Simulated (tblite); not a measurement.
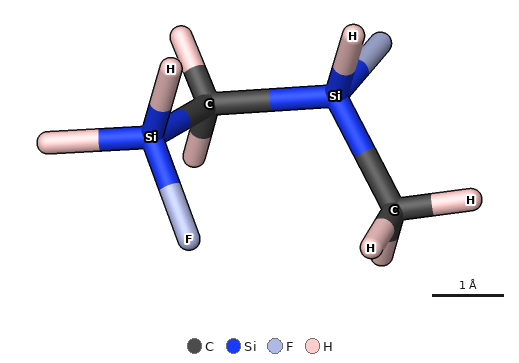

Figure 1. The structure as given in the input (stick view, seen at a tilt). Bond lengths as drawn: C–H 1.09 to 1.11 Å, C–Si 1.83 to 1.85 Å, F–Si 1.61 Å and H–Si 1.47 to 1.48 Å.

# Run report: C2H8F2Si2, geometry relaxation (part 1 of 2)

System: C2H8F2Si2.
Method: GFN2-xTB geometry optimisation, gas phase (tblite 0.8.0).

It belongs to a series of runs on one base structure; here: C replaced by Si.

Input file
```
{"job": {"kind": "relax", "xc": "GFN2-xTB", "basis": "xTB"}, "charge": 0, "multiplicity": 1}
C     -1.835200     0.320400    -0.700100
Si    -0.484700     0.964200     0.364900
F     -1.164800     1.661000     1.645900
C      0.633300    -0.338900     1.040300
Si     1.714800    -0.877100    -0.329500
F      0.802800    -1.529900    -1.487800
H     -2.414800    -0.454900    -0.192700
H     -2.533600     1.130800    -0.957200
H     -1.456100    -0.101600    -1.632200
H      0.286000     2.013800    -0.327700
H      1.231200     0.050900     1.871000
H      0.053100    -1.189000     1.450700
H      2.486700     0.253600    -0.900700
H      2.680500    -1.903800     0.132800
```

The first line tells a small driver script what to run in tblite; the rest is the geometry in Å.

Launched with:
```bash
OMP_NUM_THREADS=1 python <driver script> task.json out
```

Output
```
step      E/eV     max force
  0    -582.29905    2.050
  1    -582.39941    0.678
  2    -582.41797    0.328
  3    -582.43751    0.510
  4    -582.45516    0.522
  5    -582.47411    0.336
  6    -582.48576    0.282
  7    -582.49290    0.252
  8    -582.49722    0.173
  9    -582.50068    0.153
 10    -582.50396    0.162
 11    -582.50658    0.152
 12    -582.50839    0.119
 13    -582.50981    0.115
 14    -582.51130    0.116
 15    -582.51304    0.125
 16    -582.51491    0.119
 17    -582.51653    0.092
 18    -582.51772    0.085
 19    -582.51872    0.068
 20    -582.51991    0.090
 21    -582.52135    0.102
 22    -582.52276    0.108
 23    -582.52390    0.084
 24    -582.52487    0.074
 25    -582.52574    0.069
 26    -582.52642    0.055
 27    -582.52692    0.062
 28    -582.52732    0.062
 29    -582.52767    0.050
 30    -582.52793    0.037
 31    -582.52809    0.034
 32    -582.52822    0.035
 33    -582.52836    0.042
 34    -582.52850    0.034
 35    -582.52860    0.028
 36    -582.52868    0.031
 37    -582.52876    0.042
 38    -582.52887    0.040
 39    -582.52897    0.028
 40    -582.52905    0.024
 41    -582.52912    0.029
 42    -582.52922    0.048
 43    -582.52939    0.057
 44    -582.52961    0.042
 45    -582.52980    0.031
 46    -582.52994    0.027
 47    -582.53006    0.048
 48    -582.53019    0.047
 49    -582.53029    0.026
 50    -582.53033    0.014
 51    -582.53035    0.015
 52    -582.53038    0.020
 53    -582.53043    0.029
 54    -582.53051    0.028
 55    -582.53057    0.019
 56    -582.53061    0.014
 57    -582.53063    0.013
 58    -582.53066    0.021
 59    -582.53071    0.023
 60    -582.53077    0.021
 61    -582.53081    0.017
 62    -582.53084    0.020
 63    -582.53089    0.023
 64    -582.53094    0.025
 65    -582.53100    0.016
 66    -582.53103    0.015
 67    -582.53106    0.017
 68    -582.53111    0.024
 69    -582.53120    0.033
 70    -582.53130    0.029
 71    -582.53135    0.014
 72    -582.53137    0.011
 73    -582.53138    0.011
 74    -582.53141    0.015
 75    -582.53144    0.019
 76    -582.53148    0.014
 77    -582.53149    0.006
```

Trajectory as extended XYZ (Å, eV, eV/Å), 34 of the 78 frames kept, from step=0 to step=77
```
14
Properties=species:S:1:pos:R:3:forces:R:3 step=0 energy=-582.29905
C    -1.8352    0.3204   -0.7001   -1.1440  -0.2590  -0.8010
Si   -0.4847    0.9642    0.3649    0.3490   1.2330   0.0510
F    -1.1648    1.6610    1.6459   -0.1940   0.3100   0.3150
C     0.6333   -0.3389    1.0403   -0.3780  -0.6060   1.4770
Si    1.7148   -0.8771   -0.3295    1.8090  -0.5950  -0.7590
F     0.8028   -1.5299   -1.4878    0.1550   0.0800   0.0570
H    -2.4148   -0.4549   -0.1927    0.0590   0.0990  -0.1360
H    -2.5336    1.1308   -0.9572    0.2050  -0.3490   0.0280
H    -1.4561   -0.1016   -1.6322   -0.1280   0.0560   0.1710
H     0.2860    2.0138   -0.3277   -0.1620  -0.0410   0.2180
H     1.2312    0.0509    1.8710   -0.1360  -0.0840  -0.1790
H     0.0531   -1.1890    1.4507    0.2710   0.3900  -0.1630
H     2.4867    0.2536   -0.9007   -0.3540  -0.3830  -0.0110
H     2.6805   -1.9038    0.1328   -0.3500   0.1470  -0.2680
14
Properties=species:S:1:pos:R:3:forces:R:3 step=2 energy=-582.41797
C    -1.8564    0.3161   -0.7146    0.0080   0.0270   0.0290
Si   -0.4801    0.9894    0.3654   -0.1410   0.0880   0.1000
F    -1.1712    1.6717    1.6559   -0.1170   0.2660   0.1530
C     0.6298   -0.3505    1.0623    0.1640   0.0130  -0.2040
Si    1.7546   -0.8903   -0.3412    0.2080  -0.0990   0.1010
F     0.8089   -1.5272   -1.4859    0.2390   0.0820   0.0730
H    -2.4153   -0.4542   -0.1958   -0.0930  -0.0600  -0.0450
H    -2.5327    1.1242   -0.9588   -0.1950  -0.0100  -0.1450
H    -1.4597   -0.1014   -1.6305   -0.0820  -0.0480  -0.0750
H     0.2833    2.0162   -0.3226    0.0210   0.2260   0.0640
H     1.2299    0.0496    1.8712    0.0190  -0.0230   0.1330
H     0.0564   -1.1844    1.4500   -0.0440  -0.0820   0.0890
H     2.4779    0.2442   -0.9030   -0.0920  -0.0900  -0.1680
H     2.6740   -1.9038    0.1255    0.1050  -0.2920  -0.1060
14
Properties=species:S:1:pos:R:3:forces:R:3 step=5 energy=-582.47411
C    -1.8703    0.3197   -0.7187    0.0440   0.0650   0.0870
Si   -0.4968    1.0162    0.3836   -0.0090  -0.1620   0.0610
F    -1.1909    1.7194    1.6805    0.0940  -0.0120  -0.2070
C     0.6457   -0.3535    1.0532   -0.1520   0.1920   0.1000
Si    1.8047   -0.9108   -0.3274   -0.2440   0.0650   0.2180
F     0.8510   -1.5152   -1.4767    0.0900  -0.0730  -0.0780
H    -2.4297   -0.4609   -0.2065   -0.0070   0.0630  -0.0430
H    -2.5626    1.1146   -0.9831   -0.0590  -0.0830  -0.0450
H    -1.4756   -0.1072   -1.6376   -0.0130   0.0570   0.1080
H     0.2806    2.0526   -0.3042   -0.1420   0.0310   0.1930
H     1.2292    0.0425    1.8873   -0.0590  -0.0560  -0.0850
H     0.0586   -1.1861    1.4576    0.1410   0.1430  -0.1420
H     2.4619    0.2273   -0.9352    0.1280   0.0470  -0.1410
H     2.6933   -1.9590    0.1050    0.1880  -0.2770  -0.0260
14
Properties=species:S:1:pos:R:3:forces:R:3 step=7 energy=-582.49290
C    -1.8745    0.3249   -0.7158   -0.0540   0.0070   0.0070
Si   -0.5045    1.0194    0.3930    0.0100  -0.0160  -0.1060
F    -1.1943    1.7395    1.6796    0.0610  -0.0350  -0.1380
C     0.6445   -0.3441    1.0539   -0.0580   0.0790   0.0550
Si    1.8150   -0.9166   -0.3100    0.0370  -0.0160  -0.0100
F     0.8747   -1.5146   -1.4769    0.0570  -0.0870  -0.0270
H    -2.4364   -0.4601   -0.2132    0.0010   0.0530   0.0180
H    -2.5785    1.1057   -0.9958    0.0140  -0.0410   0.0250
H    -1.4826   -0.1062   -1.6341    0.0610   0.0640   0.1070
H     0.2705    2.0696   -0.2842   -0.1590  -0.0350   0.1920
H     1.2263    0.0373    1.8907    0.0020   0.0580   0.0120
H     0.0666   -1.1797    1.4531    0.0150   0.0280  -0.0920
H     2.4620    0.2208   -0.9561    0.0730  -0.1100   0.0250
H     2.7105   -1.9965    0.0938   -0.0610   0.0500  -0.0690
14
Properties=species:S:1:pos:R:3:forces:R:3 step=9 energy=-582.50068
C    -1.8772    0.3272   -0.7130   -0.0510  -0.0240  -0.0150
Si   -0.5069    1.0163    0.3895   -0.0330   0.0060  -0.0580
F    -1.1906    1.7420    1.6691   -0.0250   0.0200   0.0100
C     0.6412   -0.3354    1.0559    0.1090  -0.0570  -0.0580
Si    1.8154   -0.9177   -0.3044    0.0810  -0.0280  -0.0790
F     0.8851   -1.5207   -1.4790    0.0490  -0.0650   0.0150
H    -2.4384   -0.4566   -0.2134   -0.0340  -0.0180   0.0620
H    -2.5827    1.1013   -0.9978   -0.0200   0.0440   0.0180
H    -1.4800   -0.1017   -1.6264    0.0780   0.0060   0.0040
H     0.2575    2.0730   -0.2664   -0.0430   0.0770   0.0640
H     1.2252    0.0398    1.8920   -0.0010   0.0940   0.0480
H     0.0699   -1.1759    1.4454   -0.0600  -0.0370  -0.0200
H     2.4684    0.2128   -0.9606    0.0540  -0.1200   0.0570
H     2.7126   -2.0048    0.0869   -0.1050   0.1010  -0.0470
14
Properties=species:S:1:pos:R:3:forces:R:3 step=12 energy=-582.50839
C    -1.8867    0.3271   -0.7119    0.0130  -0.0130   0.0090
Si   -0.5131    1.0142    0.3849    0.0180   0.0100   0.0710
F    -1.1919    1.7503    1.6615   -0.0520  -0.0120   0.0580
C     0.6491   -0.3324    1.0525   -0.0020  -0.0150  -0.0280
Si    1.8247   -0.9224   -0.3047   -0.0600   0.0120  -0.0220
F     0.9041   -1.5350   -1.4801   -0.0200  -0.0610  -0.0210
H    -2.4460   -0.4558   -0.2080   -0.0240  -0.0210   0.0110
H    -2.5919    1.1007   -0.9999    0.0000   0.0210   0.0100
H    -1.4706   -0.0976   -1.6186   -0.0090  -0.0310  -0.0230
H     0.2396    2.0912   -0.2401    0.0220   0.1050  -0.0350
H     1.2218    0.0515    1.8969   -0.0450   0.0170  -0.0560
H     0.0691   -1.1737    1.4343    0.0150   0.0100  -0.0080
H     2.4833    0.1922   -0.9633    0.1150   0.0280  -0.0100
H     2.7078   -2.0109    0.0744    0.0290  -0.0480   0.0450
14
Properties=species:S:1:pos:R:3:forces:R:3 step=14 energy=-582.51130
C    -1.8900    0.3258   -0.7112    0.0410   0.0140   0.0320
Si   -0.5143    1.0157    0.3880    0.0060   0.0840   0.0010
F    -1.1973    1.7528    1.6643   -0.0240  -0.0520   0.0250
C     0.6527   -0.3333    1.0484   -0.0980   0.0620  -0.0100
Si    1.8261   -0.9241   -0.3081    0.0070  -0.0120  -0.0220
F     0.9098   -1.5455   -1.4819   -0.0280  -0.0380  -0.0210
H    -2.4508   -0.4573   -0.2048    0.0170   0.0270  -0.0370
H    -2.5951    1.1023   -0.9997    0.0480  -0.0430   0.0180
H    -1.4676   -0.0986   -1.6176   -0.0620  -0.0110   0.0320
H     0.2345    2.1068   -0.2329   -0.0350  -0.0020   0.0110
H     1.2172    0.0579    1.8948   -0.0100  -0.0190  -0.0630
H     0.0693   -1.1729    1.4298    0.0350   0.0090  -0.0080
H     2.4980    0.1854   -0.9644    0.0830   0.0160  -0.0070
H     2.7067   -2.0154    0.0729    0.0210  -0.0370   0.0490
14
Properties=species:S:1:pos:R:3:forces:R:3 step=16 energy=-582.51491
C    -1.8900    0.3250   -0.7074    0.0320   0.0280   0.0230
Si   -0.5156    1.0230    0.3914   -0.0480   0.0890  -0.0630
F    -1.2061    1.7500    1.6700   -0.0090  -0.0570   0.0190
C     0.6504   -0.3300    1.0407   -0.0530   0.0610  -0.0550
Si    1.8264   -0.9264   -0.3149    0.0810  -0.0280  -0.0080
F     0.9137   -1.5626   -1.4858    0.0100   0.0220   0.0170
H    -2.4553   -0.4572   -0.2027    0.0520   0.0470  -0.0310
H    -2.5945    1.1020   -0.9970    0.0500  -0.0470   0.0090
H    -1.4679   -0.1011   -1.6139   -0.0640   0.0010   0.0500
H     0.2255    2.1267   -0.2239   -0.0590  -0.0580   0.0350
H     1.2106    0.0654    1.8866    0.0440  -0.0310  -0.0370
H     0.0717   -1.1715    1.4234    0.0090   0.0070  -0.0090
H     2.5247    0.1777   -0.9646   -0.0080  -0.0610   0.0200
H     2.7057   -2.0216    0.0759   -0.0360   0.0250   0.0300
14
Properties=species:S:1:pos:R:3:forces:R:3 step=19 energy=-582.51872
C    -1.8880    0.3272   -0.7017   -0.0260   0.0060  -0.0290
Si   -0.5225    1.0366    0.3913   -0.0070  -0.0500   0.0270
F    -1.2170    1.7420    1.6784   -0.0170  -0.0370   0.0320
C     0.6457   -0.3209    1.0259    0.0580  -0.0130  -0.0320
Si    1.8327   -0.9310   -0.3202   -0.0190   0.0040   0.0420
F     0.9215   -1.5775   -1.4876    0.0280   0.0510   0.0170
H    -2.4551   -0.4530   -0.2017    0.0210  -0.0070   0.0580
H    -2.5917    1.0987   -0.9948   -0.0380   0.0480  -0.0270
H    -1.4736   -0.1040   -1.6060    0.0190  -0.0150  -0.0290
H     0.2099    2.1451   -0.2103   -0.0050   0.0260  -0.0170
H     1.2084    0.0700    1.8729    0.0480  -0.0120  -0.0440
H     0.0751   -1.1671    1.4137   -0.0170   0.0440  -0.0430
H     2.5521    0.1618   -0.9643   -0.0250  -0.0450  -0.0020
H     2.7018   -2.0282    0.0824   -0.0190   0.0010   0.0460
14
Properties=species:S:1:pos:R:3:forces:R:3 step=21 energy=-582.52135
C    -1.8894    0.3300   -0.7007   -0.0370  -0.0060  -0.0340
Si   -0.5291    1.0434    0.3923    0.0500  -0.0590   0.0510
F    -1.2264    1.7320    1.6878   -0.0040  -0.0470   0.0100
C     0.6472   -0.3146    1.0119    0.0190  -0.0050   0.0550
Si    1.8386   -0.9351   -0.3195   -0.0580   0.0040   0.0210
F     0.9308   -1.5815   -1.4865   -0.0110   0.0190  -0.0400
H    -2.4517   -0.4497   -0.1958   -0.0160  -0.0120   0.0660
H    -2.5931    1.1000   -0.9964   -0.0570   0.0420  -0.0310
H    -1.4769   -0.1074   -1.6023    0.0390  -0.0060  -0.0460
H     0.1966    2.1590   -0.2012    0.0020   0.0440  -0.0230
H     1.2133    0.0711    1.8585    0.0430   0.0170  -0.0180
H     0.0759   -1.1592    1.4023   -0.0240   0.0330  -0.0430
H     2.5673    0.1443   -0.9643    0.0240   0.0370  -0.0420
H     2.6963   -2.0327    0.0918    0.0290  -0.0610   0.0760
14
Properties=species:S:1:pos:R:3:forces:R:3 step=23 energy=-582.52390
C    -1.8928    0.3325   -0.7013   -0.0080   0.0000  -0.0030
Si   -0.5333    1.0481    0.3951    0.0290   0.0150  -0.0230
F    -1.2372    1.7163    1.6990    0.0160  -0.0570  -0.0140
C     0.6500   -0.3079    0.9994   -0.0120   0.0140   0.0720
Si    1.8421   -0.9396   -0.3191    0.0190  -0.0220  -0.0390
F     0.9393   -1.5857   -1.4886   -0.0290   0.0010  -0.0660
H    -2.4489   -0.4461   -0.1849   -0.0260   0.0280   0.0090
H    -2.5972    1.1037   -0.9993   -0.0220  -0.0320  -0.0150
H    -1.4782   -0.1112   -1.6007    0.0040   0.0230  -0.0030
H     0.1816    2.1770   -0.1926   -0.0180   0.0060   0.0040
H     1.2217    0.0744    1.8417    0.0400   0.0330   0.0480
H     0.0745   -1.1491    1.3871   -0.0310  -0.0100   0.0050
H     2.5869    0.1270   -0.9661    0.0230   0.0480  -0.0420
H     2.6908   -2.0398    0.1080    0.0130  -0.0480   0.0680
14
Properties=species:S:1:pos:R:3:forces:R:3 step=26 energy=-582.52642
C    -1.8958    0.3350   -0.7021    0.0200   0.0100   0.0190
Si   -0.5336    1.0515    0.3937    0.0000   0.0070  -0.0350
F    -1.2431    1.6954    1.7061    0.0110  -0.0310  -0.0030
C     0.6536   -0.3019    0.9962    0.0400  -0.0120  -0.0310
Si    1.8462   -0.9451   -0.3224    0.0290  -0.0080  -0.0170
F     0.9429   -1.5862   -1.4972    0.0180   0.0180  -0.0080
H    -2.4491   -0.4395   -0.1751   -0.0160   0.0280  -0.0360
H    -2.6032    1.1030   -1.0038    0.0070  -0.0430  -0.0010
H    -1.4789   -0.1114   -1.6000   -0.0270   0.0120   0.0210
H     0.1684    2.1910   -0.1866   -0.0060   0.0130   0.0020
H     1.2338    0.0800    1.8344   -0.0260  -0.0060   0.0360
H     0.0696   -1.1413    1.3766    0.0190   0.0120   0.0500
H     2.6023    0.1181   -0.9718   -0.0210  -0.0250  -0.0020
H     2.6862   -2.0491    0.1298   -0.0470   0.0250   0.0050
14
Properties=species:S:1:pos:R:3:forces:R:3 step=28 energy=-582.52732
C    -1.8959    0.3366   -0.7012    0.0000   0.0000  -0.0010
Si   -0.5334    1.0535    0.3912    0.0300  -0.0260   0.0190
F    -1.2445    1.6857    1.7083    0.0090  -0.0210   0.0010
C     0.6574   -0.2999    0.9936    0.0180  -0.0040  -0.0200
Si    1.8501   -0.9480   -0.3247   -0.0250   0.0160   0.0180
F     0.9462   -1.5853   -1.5015    0.0240   0.0150   0.0020
H    -2.4510   -0.4350   -0.1740   -0.0160  -0.0100  -0.0090
H    -2.6057    1.0994   -1.0060   -0.0070   0.0150  -0.0040
H    -1.4811   -0.1105   -1.5981   -0.0040  -0.0150  -0.0090
H     0.1624    2.1980   -0.1834    0.0070   0.0270  -0.0090
H     1.2364    0.0818    1.8345   -0.0420  -0.0160  -0.0080
H     0.0694   -1.1374    1.3760    0.0450   0.0300   0.0300
H     2.6071    0.1130   -0.9752   -0.0090  -0.0210  -0.0050
H     2.6819   -2.0524    0.1382   -0.0300   0.0100  -0.0050
14
Properties=species:S:1:pos:R:3:forces:R:3 step=30 energy=-582.52793
C    -1.8961    0.3379   -0.7004   -0.0140  -0.0090  -0.0150
Si   -0.5319    1.0544    0.3901    0.0120  -0.0060   0.0100
F    -1.2457    1.6760    1.7109    0.0120  -0.0140   0.0050
C     0.6610   -0.2981    0.9894   -0.0200   0.0140   0.0190
Si    1.8520   -0.9495   -0.3259   -0.0240   0.0150   0.0160
F     0.9507   -1.5848   -1.5047    0.0100   0.0050  -0.0090
H    -2.4532   -0.4321   -0.1732   -0.0070  -0.0210   0.0060
H    -2.6076    1.0979   -1.0076    0.0020   0.0370   0.0010
H    -1.4831   -0.1111   -1.5969    0.0060  -0.0210  -0.0180
H     0.1571    2.2062   -0.1805    0.0020   0.0070  -0.0020
H     1.2358    0.0827    1.8329   -0.0080   0.0060  -0.0090
H     0.0722   -1.1322    1.3765    0.0280   0.0020   0.0120
H     2.6123    0.1063   -0.9777    0.0080   0.0000  -0.0130
H     2.6759   -2.0543    0.1450   -0.0070  -0.0160  -0.0020
14
Properties=species:S:1:pos:R:3:forces:R:3 step=33 energy=-582.52836
C    -1.8972    0.3375   -0.7017    0.0010  -0.0020  -0.0050
Si   -0.5305    1.0539    0.3890   -0.0350   0.0080  -0.0210
F    -1.2441    1.6684    1.7128    0.0040   0.0000   0.0120
C     0.6612   -0.2961    0.9896    0.0000   0.0010   0.0070
Si    1.8505   -0.9484   -0.3252    0.0160  -0.0030  -0.0040
F     0.9535   -1.5829   -1.5078    0.0020   0.0060  -0.0030
H    -2.4550   -0.4322   -0.1730    0.0050   0.0080  -0.0120
H    -2.6073    1.1008   -1.0081    0.0230  -0.0010   0.0040
H    -1.4840   -0.1135   -1.5981   -0.0130  -0.0020   0.0030
H     0.1552    2.2098   -0.1801   -0.0060  -0.0130   0.0070
H     1.2353    0.0846    1.8324    0.0200   0.0300   0.0090
H     0.0766   -1.1302    1.3798   -0.0070  -0.0230   0.0110
H     2.6145    0.1035   -0.9802    0.0020  -0.0030  -0.0010
H     2.6707   -2.0557    0.1486   -0.0120  -0.0040  -0.0070
14
Properties=species:S:1:pos:R:3:forces:R:3 step=35 energy=-582.52860
C    -1.8982    0.3370   -0.7032    0.0110   0.0020   0.0030
Si   -0.5320    1.0539    0.3873   -0.0090  -0.0130   0.0100
F    -1.2425    1.6641    1.7148   -0.0040   0.0060   0.0060
C     0.6610   -0.2946    0.9909    0.0160  -0.0100  -0.0050
Si    1.8504   -0.9478   -0.3246    0.0090  -0.0030  -0.0040
F     0.9557   -1.5810   -1.5100   -0.0020   0.0070   0.0040
H    -2.4560   -0.4321   -0.1738   -0.0020   0.0130  -0.0120
H    -2.6056    1.1031   -1.0083    0.0110  -0.0120  -0.0050
H    -1.4854   -0.1155   -1.5991   -0.0140   0.0040  -0.0010
H     0.1537    2.2111   -0.1793   -0.0090  -0.0140   0.0040
H     1.2362    0.0881    1.8328    0.0060   0.0260  -0.0070
H     0.0793   -1.1307    1.3829   -0.0050  -0.0010   0.0050
H     2.6159    0.1017   -0.9823    0.0010  -0.0040   0.0080
H     2.6669   -2.0578    0.1499   -0.0100  -0.0010  -0.0070
14
Properties=species:S:1:pos:R:3:forces:R:3 step=37 energy=-582.52876
C    -1.8982    0.3369   -0.7039    0.0050   0.0010   0.0020
Si   -0.5337    1.0535    0.3871    0.0230  -0.0190   0.0300
F    -1.2424    1.6614    1.7169   -0.0060   0.0040  -0.0020
C     0.6620   -0.2939    0.9909    0.0070  -0.0030   0.0000
Si    1.8515   -0.9480   -0.3245   -0.0080   0.0010   0.0010
F     0.9575   -1.5798   -1.5111   -0.0080   0.0050   0.0020
H    -2.4569   -0.4310   -0.1748   -0.0130   0.0010   0.0000
H    -2.6041    1.1036   -1.0090   -0.0050   0.0000  -0.0110
H    -1.4874   -0.1166   -1.5996    0.0010   0.0010  -0.0110
H     0.1512    2.2119   -0.1776   -0.0080  -0.0120   0.0020
H     1.2373    0.0924    1.8317   -0.0050   0.0100  -0.0190
H     0.0808   -1.1305    1.3843    0.0100   0.0170   0.0020
H     2.6181    0.0994   -0.9832    0.0070   0.0040   0.0080
H     2.6637   -2.0598    0.1506    0.0010  -0.0090  -0.0030
14
Properties=species:S:1:pos:R:3:forces:R:3 step=40 energy=-582.52905
C    -1.8978    0.3366   -0.7051   -0.0130  -0.0030  -0.0030
Si   -0.5345    1.0500    0.3899   -0.0040   0.0030  -0.0060
F    -1.2427    1.6567    1.7206   -0.0070  -0.0030  -0.0050
C     0.6646   -0.2932    0.9911   -0.0020   0.0090  -0.0020
Si    1.8522   -0.9481   -0.3247   -0.0010  -0.0060  -0.0030
F     0.9589   -1.5765   -1.5133   -0.0150   0.0040  -0.0020
H    -2.4604   -0.4289   -0.1768   -0.0140  -0.0050   0.0030
H    -2.6011    1.1051   -1.0116   -0.0060   0.0080  -0.0040
H    -1.4906   -0.1183   -1.6019    0.0180   0.0030   0.0030
H     0.1459    2.2107   -0.1747    0.0010  -0.0040   0.0000
H     1.2393    0.1021    1.8278    0.0080  -0.0120  -0.0030
H     0.0850   -1.1287    1.3885    0.0180   0.0090   0.0130
H     2.6229    0.0962   -0.9833    0.0080   0.0060   0.0120
H     2.6577   -2.0643    0.1513    0.0090  -0.0100  -0.0020
```

Run time: the GFN2-xTB geometry optimisation behind this (14 atoms in its input) took 0.48 s (wall time) on one thread of Arm Neoverse V1, with a peak memory of 0.18 GiB. The host was shared with other jobs, which can slow a run.
